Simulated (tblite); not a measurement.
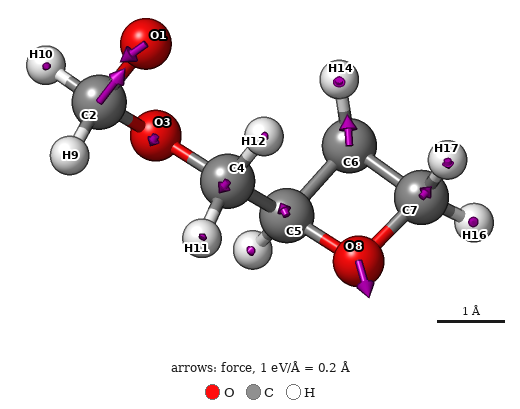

Starting geometry of C5H9O3 (multiplicity 2) with the computed forces as purple arrows. A ball-and-stick model, seen at a tilt.

Level of theory: GFN2-xTB geometry optimisation, gas phase (tblite 0.8.0). 

Q: Is this structure relaxed? If not, where do the atoms go?

A: It isn't relaxed: the largest force vector, on a C atom, is 3.49 eV/Å. The final displacements have little in common with the starting forces (cosine between the two patterns 0.07). An H atom moves most after the best rigid fit: 1.04 Å. Largest moves by element: H 1.04 Å, O 0.97 Å, C 0.56 Å. Among the contacts that change: C–O 1.386 → 1.272 Å, C–O 1.376 → 1.424 Å, C–O 1.390 → 1.433 Å, C–H 1.117 → 1.086 Å. Among the angles between lasting bonds that change: O–C–O 108.8° → 119.5°, H–C–H 110.3° → 101.1°, O–C–H 112.1° → 103.3°. Among other motions, torsion angles change about C–O by about 90°, C–O by about 60°. Over 142 geometry steps the energy falls by 85.0 kJ/mol.

Cost: the GFN2-xTB geometry optimisation behind this (17 atoms in its input) took 0.7 s (wall time) on one thread of Arm Neoverse V2, with a peak memory of 0.18 GiB. The host was shared with other jobs.
